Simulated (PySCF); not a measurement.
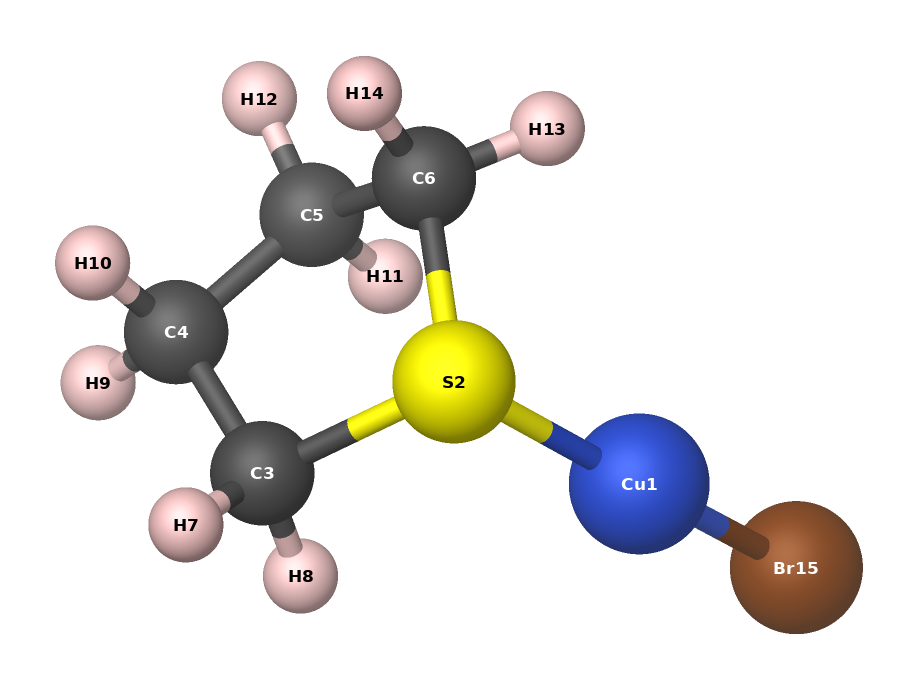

Charge 0, singlet. Computed geometry: PBE0-D3(BJ)/def2-SVP optimisation. No frequency run is at hand to confirm it as a minimum. Method: delta-SCF UKS SCAN, pcX-2 on the ionised atom (unc-x2c-TZVPall on a metal), pcseg-1 elsewhere, spin-free X2C (PySCF 2.14.0).

Give the core-electron binding energies (to vacuum; p and d levels without spin–orbit splitting) of Cu1 2p, S2 1s, S2 2p, C3 1s, C4 1s.

| atom | level | binding energy (eV) |
| --- | --- | --- |
| Cu1 | 2p | 944.6 |
| S2 | 1s | 2478.2 |
| S2 | 2p | 170.7 |
| C3 | 1s | 291.8 |
| C4 | 1s | 291.6 |

Run time: the PySCF run behind this (15 atoms in its input) needed 72 s on one thread of Arm Neoverse V2, with a peak memory of 0.87 GiB. The host was shared, so the time is rough.
